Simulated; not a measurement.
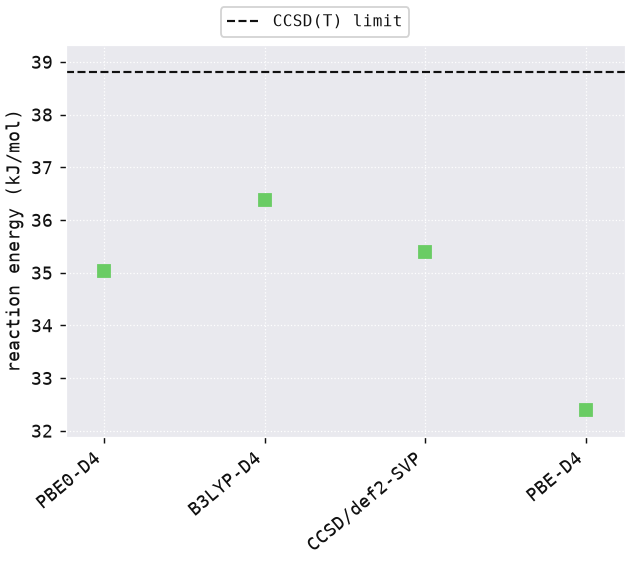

Electronic reaction energy of CH₄BrFSi (C[SiH](F)Br) + H₂S (S) → CH₅FSSi (C[SiH](F)S) + HBr (Br) (SMILES in brackets) at several levels (functionals in def2-TZVPP unless a basis is named), isolated molecules at PBE0-D4 triple-zeta geometries, minima by their frequencies, no zero-point or thermal terms. The line is frozen-core CCSD(T) at the basis limit (MP2 extrapolated from triple and quadruple zeta, plus CCSD(T) less MP2 in a smaller set). The distance of CCSD/def2-SVP to the limit includes basis error.

> Which level comes closest to the line (CCSD(T) limit), and which misses most?

Closest B3LYP-D4 (36.4 kJ/mol), against 38.8 kJ/mol; farthest PBE-D4 (32.4 kJ/mol).

> Give the values.

| level | kJ/mol | less CCSD(T) limit |
| --- | --- | --- |
| PBE0-D4 | 35.0 | −3.8 |
| B3LYP-D4 | 36.4 | −2.4 |
| CCSD/def2-SVP | 35.4 | −3.4 |
| PBE-D4 | 32.4 | −6.4 |
| CCSD(T) limit | 38.8 | 0.0 |

Known limits of this run: no scalar relativity up to krypton; outer-core shells are correlated without core-valence functions, which makes the correlated values less sure.
